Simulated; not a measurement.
# H8OSi2: reaction (ligand exchange), part 2 of 4

How high is the barrier for the reaction (ligand exchange)? Relax the two ends, then run a nudged elastic band between them. Meant to form: Si1–O9, H11–Si2; to break: Si1–Si2, H11–O9. The start is a guess near the saddle point, from which both ends are pulled out.

RHF/6-31G*.

## (5) The output, continued: end point A relaxed

Output, continued:

```text
relax step  26: F+E_penalty+E_count = -17886.57469956 eV  Δ(F+E_penalty+E_count) = -3.043e-4 eV  max|allowed force component| = 7.817e-2 eV/Å  Δτ_max = 0.0177 Å  (29 SCF iters, accepted)
relax step  27: F+E_penalty+E_count = -17886.57487409 eV  Δ(F+E_penalty+E_count) = -1.745e-4 eV  max|allowed force component| = 3.948e-2 eV/Å  Δτ_max = 0.0162 Å  (29 SCF iters, accepted)
[...]
753 factors; integrals over basis functions are off by at most 7.5e-4 eV
mean field -17886.57512567 eV, -657.3195119123 hartree, gradient 1.6e-5 eV, S^2 0.000000; 0 other end points of the search recorded, 0 dependent functions left out
the calculation of the forces begins
reference -17886.57512567 eV, -657.3195119123 hartree; 22, 22 occupied and 47, 47 virtual orbitals, 753 factors
relax step  28: F+E_penalty+E_count = -17886.57512567 eV  Δ(F+E_penalty+E_count) = -2.516e-4 eV  max|allowed force component| = 2.838e-3 eV/Å  Δτ_max = 0.0179 Å  (29 SCF iters, accepted)
these checks for a lower state are left out or cut short: starts, cluster_reference, orbital_swaps, neighbouring_geometries, increment
753 factors; integrals over basis functions are off by at most 7.4e-4 eV
mean field -17886.57537367 eV, -657.3195210261 hartree, gradient 1.6e-5 eV, S^2 0.000000; 0 other end points of the search recorded, 0 dependent functions left out
the calculation of the forces begins
reference -17886.57537367 eV, -657.3195210261 hartree; 22, 22 occupied and 47, 47 virtual orbitals, 753 factors
relax step  29: F+E_penalty+E_count = -17886.57537367 eV  Δ(F+E_penalty+E_count) = -2.480e-4 eV  max|allowed force component| = 8.096e-2 eV/Å  Δτ_max = 0.0617 Å  (29 SCF iters, accepted)
these checks for a lower state are left out or cut short: starts, cluster_reference, orbital_swaps, neighbouring_geometries, increment
753 factors; integrals over basis functions are off by at most 7.4e-4 eV
mean field -17886.57551264 eV, -657.3195261330 hartree, gradient 2.2e-5 eV, S^2 0.000000; 0 other end points of the search recorded, 0 dependent functions left out
the calculation of the forces begins
reference -17886.57551264 eV, -657.3195261330 hartree; 22, 22 occupied and 47, 47 virtual orbitals, 753 factors
relax step  30: F+E_penalty+E_count = -17886.57551264 eV  Δ(F+E_penalty+E_count) = -1.390e-4 eV  max|allowed force component| = 4.114e-2 eV/Å  Δτ_max = 0.0099 Å  (23 SCF iters, accepted)
these checks for a lower state are left out or cut short: starts, cluster_reference, orbital_swaps, neighbouring_geometries, increment
753 factors; integrals over basis functions are off by at most 7.4e-4 eV
mean field -17886.57565569 eV, -657.3195313902 hartree, gradient 1.6e-5 eV, S^2 0.000000; 0 other end points of the search recorded, 0 dependent functions left out
the calculation of the forces begins
reference -17886.57565569 eV, -657.3195313902 hartree; 22, 22 occupied and 47, 47 virtual orbitals, 753 factors
relax step  31: F+E_penalty+E_count = -17886.57565569 eV  Δ(F+E_penalty+E_count) = -1.431e-4 eV  max|allowed force component| = 3.338e-2 eV/Å  Δτ_max = 0.0307 Å  (29 SCF iters, accepted)
these checks for a lower state are left out or cut short: starts, cluster_reference, orbital_swaps, neighbouring_geometries, increment
753 factors; integrals over basis functions are off by at most 7.4e-4 eV
mean field evaluation 224: about -17886.5754 eV, gradient 2.8e-1 eV
mean field -17886.57565850 eV, -657.3195314933 hartree, gradient 1.6e-5 eV, S^2 0.000000; 0 other end points of the search recorded, 0 dependent functions left out
the calculation of the forces begins
reference -17886.57565850 eV, -657.3195314933 hartree; 22, 22 occupied and 47, 47 virtual orbitals, 753 factors
relax step  32: F+E_penalty+E_count = -17886.57565850 eV  Δ(F+E_penalty+E_count) = -2.805e-6 eV  max|allowed force component| = 1.044e-1 eV/Å  Δτ_max = 0.0460 Å  (28 SCF iters, accepted)
these checks for a lower state are left out or cut short: starts, cluster_reference, orbital_swaps, neighbouring_geometries, increment
753 factors; integrals over basis functions are off by at most 7.4e-4 eV
mean field -17886.57572113 eV, -657.3195337949 hartree, gradient 1.2e-5 eV, S^2 0.000000; 0 other end points of the search recorded, 0 dependent functions left out
the calculation of the forces begins
reference -17886.57572113 eV, -657.3195337949 hartree; 22, 22 occupied and 47, 47 virtual orbitals, 753 factors
relax step  33: F+E_penalty+E_count = -17886.57572113 eV  Δ(F+E_penalty+E_count) = -6.263e-5 eV  max|allowed force component| = 6.059e-2 eV/Å  Δτ_max = 0.0102 Å  (24 SCF iters, accepted)
these checks for a lower state are left out or cut short: starts, cluster_reference, orbital_swaps, neighbouring_geometries, increment
753 factors; integrals over basis functions are off by at most 7.4e-4 eV
mean field -17886.57587713 eV, -657.3195395281 hartree, gradient 1.5e-5 eV, S^2 0.000000; 0 other end points of the search recorded, 0 dependent functions left out
the calculation of the forces begins
reference -17886.57587713 eV, -657.3195395281 hartree; 22, 22 occupied and 47, 47 virtual orbitals, 753 factors
relax step  34: F+E_penalty+E_count = -17886.57587713 eV  Δ(F+E_penalty+E_count) = -1.560e-4 eV  max|allowed force component| = 3.213e-3 eV/Å  Δτ_max = 0.0111 Å  (24 SCF iters, accepted)
753 factors; integrals over basis functions are off by at most 7.4e-4 eV
mean field -17886.57587713 eV, -657.3195395281 hartree, gradient 1.5e-5 eV, S^2 0.000000; 1 other end points of the search recorded, 0 dependent functions left out
the calculation of the forces begins
reference -17886.57587713 eV, -657.3195395281 hartree; 22, 22 occupied and 47, 47 virtual orbitals, 753 factors
Total energy: -17886.57587713 eV, -657.3195395281 hartree
Atom 0 at     0.416650    -0.188091     0.098998 Å, force     0.000018     0.000406    -0.000693 eV/Å
Atom 1 at     0.331288     0.010299     2.444433 Å, force    -0.000609     0.000480     0.000725 eV/Å
Atom 2 at    -0.460415    -1.082252     3.043495 Å, force     0.000345    -0.000031     0.000180 eV/Å
Atom 3 at     1.702339    -0.074621     3.001177 Å, force    -0.000562     0.000724    -0.000668 eV/Å
Atom 4 at    -0.235392     1.311897     2.849286 Å, force    -0.000423    -0.001266    -0.000403 eV/Å
Atom 5 at     1.821164    -0.272287    -0.365466 Å, force     0.000106    -0.000426    -0.000507 eV/Å
Atom 6 at    -0.196758     0.979650    -0.569707 Å, force     0.000530    -0.000129     0.000507 eV/Å
Atom 7 at    -0.273441    -1.410961    -0.366102 Å, force     0.000233    -0.000363     0.000426 eV/Å
Atom 8 at    -2.675719     0.076112     1.144522 Å, force    -0.001722    -0.001590    -0.001332 eV/Å
Atom 9 at    -3.017871     0.749875     0.572176 Å, force     0.000891     0.003213     0.000712 eV/Å
Atom 10 at    -3.101447    -0.729321     0.882489 Å, force     0.001194    -0.001016     0.001053 eV/Å
Dipole moment:    -0.471052    -0.035796    -0.293797 e Å
```

It took 42 s on 1 thread of Arm Neoverse V1, shared host; peak memory 0.12 GiB.

Relaxation path, one in 2:

```csv
step,energy from step 1 (eV),largest force component (eV/Å)
1,0.0000,1.4505
3,-0.1881,0.6525
5x,-0.1649,0.8461
7,-0.2217,0.2344
9,-0.2237,0.0839
11x,-0.2251,0.5596
13,-0.2296,0.1581
15,-0.2346,0.0090
17,-0.2348,0.2451
19,-0.2367,0.0614
21,-0.2380,0.1181
23,-0.2388,0.0723
25,-0.2392,0.1321
27,-0.2397,0.0395
29,-0.2402,0.0810
31,-0.2405,0.0334
33,-0.2405,0.0606
34,-0.2407,0.0032
```

Step 1 is the start. 5 steps were tried and not accepted (marked x).

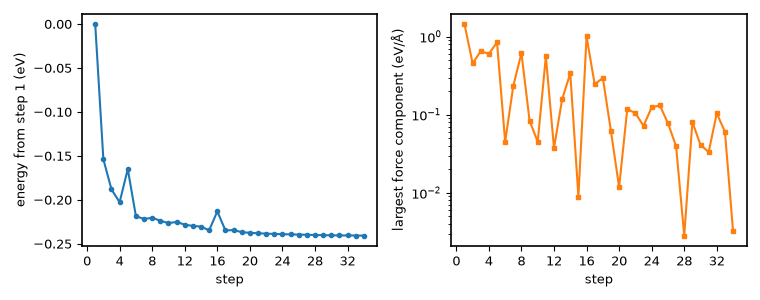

Energy and largest force along the relaxation.

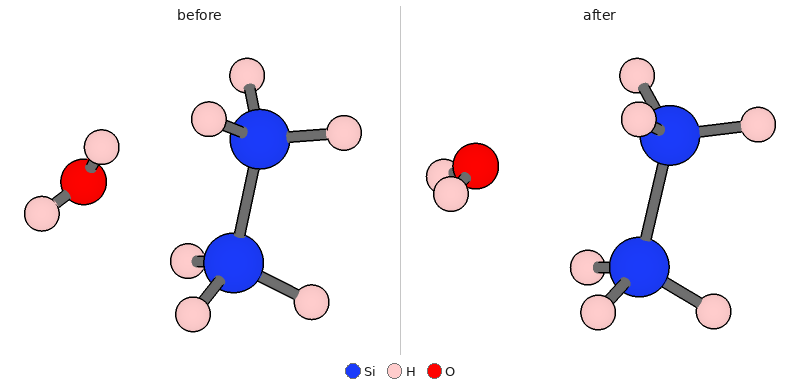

The structure before (left) and after (right), drawn at the same scale.

After: Bond lengths: Si1–Si2 2.355 Å, Si2–H3 1.476 Å, Si2–H4 1.482 Å, Si2–H5 1.476 Å, Si1–H6 1.482 Å, Si1–H7 1.479 Å, Si1–H8 1.479 Å, O9–H10 0.948 Å, O9–H11 0.948 Å. Angles: Si1–Si2–H3 111.2°, Si1–Si2–H4 109.6°, Si1–Si2–H5 111.2°, H3–Si2–H4 107.5°, H3–Si2–H5 109.6°, H4–Si2–H5 107.6°, Si2–Si1–H6 110.6°, Si2–Si1–H7 111.6°, Si2–Si1–H8 111.5°, H6–Si1–H7 107.2°, H6–Si1–H8 107.3°, H7–Si1–H8 108.5°, H10–O9–H11 106.0°.

## (6) Pulling towards end B

Springs on the bonds that form and break draw the guess towards this end; the thresholds are loose.

Contents of input.yaml:

```yaml
crystal:
  periodic: [false, false, false]
  atoms:
    - { symbol: Si, position_ang: [0.0, 0.0, 0.0] }
    - { symbol: Si, position_ang: [0.0, 0.0, 2.57] }
    - { symbol: H, position_ang: [-1.3148, -0.4067, 3.0574] }
    - { symbol: H, position_ang: [1.0096, -0.9353, 3.0574] }
    - { symbol: H, position_ang: [0.3052, 1.342, 3.0574] }
    - { symbol: H, position_ang: [1.3768, 0.0, -0.4862] }
    - { symbol: H, position_ang: [-0.6877, 1.1914, -0.4862] }
    - { symbol: H, position_ang: [-0.6877, -1.1914, -0.4862] }
    - { symbol: O, position_ang: [-1.879, 0.0, 0.6243] }
    - { symbol: H, position_ang: [-2.4241, -0.6297, 0.053] }
    - { symbol: H, position_ang: [-1.3879, 0.0, 1.7744] }
basis:
  gaussian: { orbitals: "6-31G*" }
hamiltonian:
  xc: hf
relax:
  f_tol: 0.15
  max_steps: 25
  restrain:
    - { distance: [0, 8], at: 1.68, k: 30.0 }
    - { distance: [10, 1], at: 1.46, k: 30.0 }
    - { distance: [0, 1], at: 3.42, k: 30.0 }
    - { distance: [10, 8], at: 2.21, k: 30.0 }
```

Started as:

```bash
dft run input.yaml --threads 1 --pin off --max-ram 2048MiB --backend cpu --events-out ev --progress --plain --runs-dir out
```

Standard output (excerpt; [...] marks lines left out):

```text
Warning: RAYON_NUM_THREADS=1 ignored (pool sized by the plan → 1); use --threads N
[...]
Functional definition: HF
[...]
754 factors; integrals over basis functions are off by at most 6.9e-4 eV
[...]
mean field -17881.16384693 eV, -657.1206510864 hartree, gradient 2.2e-5 eV, S^2 0.000000; 0 other end points of the search recorded, 0 dependent functions left out
[...]
reference -17881.16384693 eV, -657.1206510864 hartree; 22, 22 occupied and 47, 47 virtual orbitals, 754 factors
[...]
relax step  10: F+E_penalty+E_count = -17886.87567199 eV  Δ(F+E_penalty+E_count) = -3.131e-1 eV  max|allowed force component| = 1.342e0 eV/Å  E_restraint = 0.04460363 eV  max|allowed force component, restraints' pulls added| = 7.712e-1 eV/Å  Δτ_max = 0.1966 Å  (28 SCF iters, accepted)
  distance Si 0 - O 8 = 1.6752 Å
  distance H 10 - Si 1 = 1.4573 Å
  distance Si 0 - Si 1 = 3.4724 Å
  distance H 10 - O 8 = 2.2240 Å
[...]
```

## (7) More of the same log: pulled along the bonds that form and break, towards end B

Output, continued:

```text
754 factors; integrals over basis functions are off by at most 7.5e-4 eV
mean field -17887.06535157 eV, -657.3375273818 hartree, gradient 2.2e-5 eV, S^2 0.000000; 0 other end points of the search recorded, 0 dependent functions left out
the calculation of the forces begins
reference -17887.06535157 eV, -657.3375273818 hartree; 22, 22 occupied and 47, 47 virtual orbitals, 754 factors
relax step  11: F+E_penalty+E_count = -17887.06535157 eV  Δ(F+E_penalty+E_count) = -1.897e-1 eV  max|allowed force component| = 1.148e0 eV/Å  E_restraint = 0.03223606 eV  max|allowed force component, restraints' pulls added| = 5.641e-1 eV/Å  Δτ_max = 0.2000 Å  (28 SCF iters, accepted)
  distance Si 0 - O 8 = 1.6706 Å
  distance H 10 - Si 1 = 1.4642 Å
  distance Si 0 - Si 1 = 3.4595 Å
  distance H 10 - O 8 = 2.2320 Å
these checks for a lower state are left out or cut short: starts, cluster_reference, orbital_swaps, neighbouring_geometries, increment
754 factors; integrals over basis functions are off by at most 7.4e-4 eV
mean field -17887.15075013 eV, -657.3406657211 hartree, gradient 2.7e-5 eV, S^2 0.000000; 0 other end points of the search recorded, 0 dependent functions left out
the calculation of the forces begins
reference -17887.15075013 eV, -657.3406657211 hartree; 22, 22 occupied and 47, 47 virtual orbitals, 754 factors
relax step  12: F+E_penalty+E_count = -17887.15075013 eV  Δ(F+E_penalty+E_count) = -8.540e-2 eV  max|allowed force component| = 7.769e-1 eV/Å  E_restraint = 0.01694173 eV  max|allowed force component, restraints' pulls added| = 2.215e-1 eV/Å  Δτ_max = 0.1990 Å  (27 SCF iters, accepted)
  distance Si 0 - O 8 = 1.6632 Å
  distance H 10 - Si 1 = 1.4640 Å
  distance Si 0 - Si 1 = 3.4409 Å
  distance H 10 - O 8 = 2.2298 Å
these checks for a lower state are left out or cut short: starts, cluster_reference, orbital_swaps, neighbouring_geometries, increment
754 factors; integrals over basis functions are off by at most 7.4e-4 eV
mean field evaluation 96: about -17887.1724 eV, gradient 3.1e-4 eV
mean field -17887.17242030 eV, -657.3414620850 hartree, gradient 2.0e-5 eV, S^2 0.000000; 0 other end points of the search recorded, 0 dependent functions left out
the calculation of the forces begins
reference -17887.17242030 eV, -657.3414620850 hartree; 22, 22 occupied and 47, 47 virtual orbitals, 754 factors
relax step  13: F+E_penalty+E_count = -17887.17242030 eV  Δ(F+E_penalty+E_count) = -2.167e-2 eV  max|allowed force component| = 6.852e-1 eV/Å  E_restraint = 0.01554996 eV  max|allowed force component, restraints' pulls added| = 1.366e-1 eV/Å  Δτ_max = 0.2000 Å  (27 SCF iters, accepted)
  distance Si 0 - O 8 = 1.6635 Å
  distance H 10 - Si 1 = 1.4635 Å
  distance Si 0 - Si 1 = 3.4377 Å
  distance H 10 - O 8 = 2.2310 Å
these checks for a lower state are left out or cut short: starts, cluster_reference, orbital_swaps, neighbouring_geometries, increment
754 factors; integrals over basis functions are off by at most 7.5e-4 eV
mean field -17887.17379394 eV, -657.3415125653 hartree, gradient 1.8e-5 eV, S^2 0.000000; 0 other end points of the search recorded, 0 dependent functions left out
the calculation of the forces begins
reference -17887.17379394 eV, -657.3415125653 hartree; 22, 22 occupied and 47, 47 virtual orbitals, 754 factors
relax step  14: F+E_penalty+E_count = -17887.17379394 eV  Δ(F+E_penalty+E_count) = -1.374e-3 eV  max|allowed force component| = 6.780e-1 eV/Å  E_restraint = 0.01620778 eV  max|allowed force component, restraints' pulls added| = 3.465e-1 eV/Å  Δτ_max = 0.1676 Å  (28 SCF iters, accepted)
  distance Si 0 - O 8 = 1.6634 Å
  distance H 10 - Si 1 = 1.4676 Å
  distance Si 0 - Si 1 = 3.4358 Å
  distance H 10 - O 8 = 2.2324 Å
these checks for a lower state are left out or cut short: starts, cluster_reference, orbital_swaps, neighbouring_geometries, increment
754 factors; integrals over basis functions are off by at most 7.3e-4 eV
mean field -17887.19370925 eV, -657.3422444395 hartree, gradient 2.5e-5 eV, S^2 0.000000; 0 other end points of the search recorded, 0 dependent functions left out
the calculation of the forces begins
reference -17887.19370925 eV, -657.3422444395 hartree; 22, 22 occupied and 47, 47 virtual orbitals, 754 factors
relax step  15: F+E_penalty+E_count = -17887.19370925 eV  Δ(F+E_penalty+E_count) = -1.992e-2 eV  max|allowed force component| = 6.243e-1 eV/Å  E_restraint = 0.01672910 eV  max|allowed force component, restraints' pulls added| = 1.795e-1 eV/Å  Δτ_max = 0.1885 Å  (27 SCF iters, accepted)
  distance Si 0 - O 8 = 1.6600 Å
  distance H 10 - Si 1 = 1.4637 Å
  distance Si 0 - Si 1 = 3.4389 Å
  distance H 10 - O 8 = 2.2286 Å
these checks for a lower state are left out or cut short: starts, cluster_reference, orbital_swaps, neighbouring_geometries, increment
754 factors; integrals over basis functions are off by at most 7.2e-4 eV
mean field -17887.20166416 eV, -657.3425367772 hartree, gradient 1.7e-5 eV, S^2 0.000000; 0 other end points of the search recorded, 0 dependent functions left out
the calculation of the forces begins
reference -17887.20166416 eV, -657.3425367772 hartree; 22, 22 occupied and 47, 47 virtual orbitals, 754 factors
relax step  16: F+E_penalty+E_count = -17887.20166416 eV  Δ(F+E_penalty+E_count) = -7.955e-3 eV  max|allowed force component| = 6.115e-1 eV/Å  E_restraint = 0.01378311 eV  max|allowed force component, restraints' pulls added| = 6.820e-2 eV/Å  Δτ_max = 0.1520 Å  (28 SCF iters, accepted)
  distance Si 0 - O 8 = 1.6631 Å
  distance H 10 - Si 1 = 1.4637 Å
  distance Si 0 - Si 1 = 3.4373 Å
  distance H 10 - O 8 = 2.2278 Å
754 factors; integrals over basis functions are off by at most 7.2e-4 eV
mean field evaluation 128: about -17887.1991 eV, gradient 3.1e-1 eV
mean field -17887.20166416 eV, -657.3425367772 hartree, gradient 1.7e-5 eV, S^2 0.000000; 1 other end points of the search recorded, 0 dependent functions left out
the calculation of the forces begins
reference -17887.20166416 eV, -657.3425367772 hartree; 22, 22 occupied and 47, 47 virtual orbitals, 754 factors
Total energy: -17887.20166416 eV, -657.3425367772 hartree
Atom 0 at    -0.372914     0.167514    -0.451949 Å, force    -0.535332     0.097093    -0.350724 eV/Å
Atom 1 at    -0.234874    -0.247799     2.957384 Å, force     0.092411    -0.062793     0.563054 eV/Å
Atom 2 at    -0.710243    -0.811264     4.237382 Å, force    -0.005421     0.004894     0.009438 eV/Å
Atom 3 at     0.974084    -0.983147     2.541859 Å, force     0.005077     0.001371    -0.009720 eV/Å
Atom 4 at     0.085527     1.178421     3.138206 Å, force     0.009554     0.001043     0.022658 eV/Å
Atom 5 at     0.548999     0.909562     0.417453 Å, force    -0.015453     0.015141     0.006462 eV/Å
Atom 6 at    -0.151499     0.617623    -1.836490 Å, force    -0.007571    -0.002352    -0.011122 eV/Å
Atom 7 at    -0.082345    -1.277016    -0.367724 Å, force     0.014037     0.013823    -0.012175 eV/Å
Atom 8 at    -1.946450     0.467166    -0.004776 Å, force     0.379374     0.181742    -0.611493 eV/Å
Atom 9 at    -2.519647    -0.264380     0.161706 Å, force    -0.021728    -0.049424    -0.016507 eV/Å
Atom 10 at    -1.280237    -0.386381     1.942250 Å, force     0.085053    -0.200539     0.410130 eV/Å
Dipole moment:    -0.039556    -0.296258    -0.020261 e Å
```

Run time: 21 s. Hardware: 1 thread of Arm Neoverse V1, shared host; peak memory 0.12 GiB.

The steps of the relaxation:

| step | energy from step 1 (eV) | largest force component (eV/Å) |
| --- | --- | --- |
| 1 | 0.0000 | 5.0558 |
| 2 | 1.0478 | 2.8608 |
| 3 | 1.1654 | 2.5923 |
| 4 | -0.6203 | 3.3353 |
| 5 | -2.2973 | 2.4852 |
| 6 | -3.5248 | 1.4883 |
| 7 | -4.4106 | 1.2074 |
| 8 | -4.9653 | 1.3592 |
| 9 | -5.3987 | 1.4560 |
| 10 | -5.7118 | 1.3422 |
| 11 | -5.9015 | 1.1480 |
| 12 | -5.9869 | 0.7769 |
| 13 | -6.0086 | 0.6852 |
| 14 | -6.0099 | 0.6780 |
| 15 | -6.0299 | 0.6243 |
| 16 | -6.0378 | 0.6115 |

Step 1 is the start. Energies and forces in the table leave out the springs, which the log lists apart; the run stops on the force with the springs' pull added.

After: Bond lengths: Si2–H3 1.477 Å, Si2–H4 1.475 Å, Si2–H5 1.473 Å, Si1–H6 1.468 Å, Si1–H7 1.473 Å, Si1–H8 1.476 Å, Si1–O9 1.663 Å, O9–H10 0.944 Å, Si2–H11 1.464 Å. Angles: H3–Si2–H4 108.5°, H3–Si2–H5 109.5°, H3–Si2–H11 109.6°, H4–Si2–H5 109.8°, H4–Si2–H11 110.1°, H5–Si2–H11 109.4°, H6–Si1–H7 107.9°, H6–Si1–H8 109.7°, H6–Si1–O9 110.1°, H7–Si1–H8 108.9°, H7–Si1–O9 109.9°, H8–Si1–O9 110.3°, Si1–O9–H10 118.8°.

Pairs that crossed the distance rule for bonds on the way: moved apart Si1–Si2.

(Part 2 of 4 ends here.)
